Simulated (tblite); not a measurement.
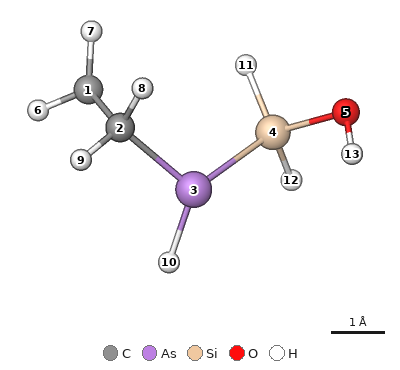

Starting structure of C$_{2}$H$_{8}$AsOSi (multiplicity 2). A ball-and-stick model, seen at a tilt.

Level of theory: GFN2-xTB geometry optimisation, gas phase in tblite.

```xyz
13

C     1.8165    0.8549   -0.2772
C     1.4725   -0.5934   -0.4940
As   -0.0675   -0.9809    0.6400
Si   -1.8044    0.5076    0.3656
O    -2.9324   -0.2239   -0.7096
H     2.6603    1.0313    0.3798
H     1.8061    1.4489   -1.2100
H     1.2321   -0.7517   -1.5589
H     2.3035   -1.2828   -0.2280
H     0.2476   -1.3620    2.0946
H    -1.3900    1.7674   -0.2558
H    -2.4132    0.7695    1.6881
H    -2.9356   -1.1845   -0.4522
```

Question: Predict the outcome.

Answer: After 103 geometry steps the energy has fallen by 137.0 kJ/mol. H10 moves most after the best rigid fit: 0.93 Å. By element the largest moves are H 0.93 Å, As 0.33 Å, O 0.24 Å, Si 0.23 Å, C 0.19 Å. Some distances before and after: C2–As3 1.951 → 2.150 Å, C1–C2 1.504 → 1.416 Å, Si4–O5 1.721 → 1.636 Å, O5–H13 0.994 → 0.953 Å. Bond angles that change, for instance: C2–As3–H10 116.0° → 93.7°, Si4–As3–H10 115.3° → 93.4°, Si4–O5–H13 104.5° → 121.4°.

The structure at the end:

```xyz
13

C     1.9305    0.7012   -0.2506
C     1.4583   -0.5927   -0.5783
As   -0.0386   -1.2668    0.8102
Si   -1.6511    0.3411    0.3430
O    -2.6982   -0.2780   -0.7513
H     2.7435    0.8288    0.4412
H     1.3966    1.5818   -0.5577
H     0.9136   -0.6543   -1.5201
H     2.2167   -1.3725   -0.5109
H     0.5366   -0.4842    1.9594
H    -1.2397    1.5429   -0.3798
H    -2.3914    0.7337    1.5547
H    -3.1812   -1.0807   -0.5774
```

After the run, drawn alike:

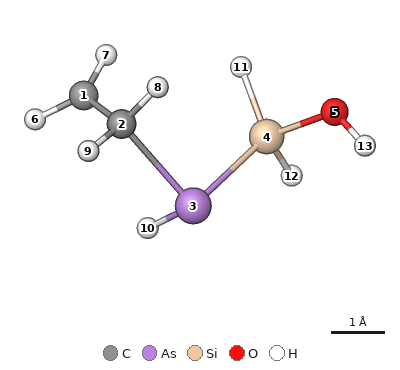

The GFN2-xTB geometry optimisation behind this (13 atoms in its input) needed 0.84 s of wall time on one thread of Arm Neoverse N1, with a peak memory of 0.18 GiB. The host was shared with other jobs.
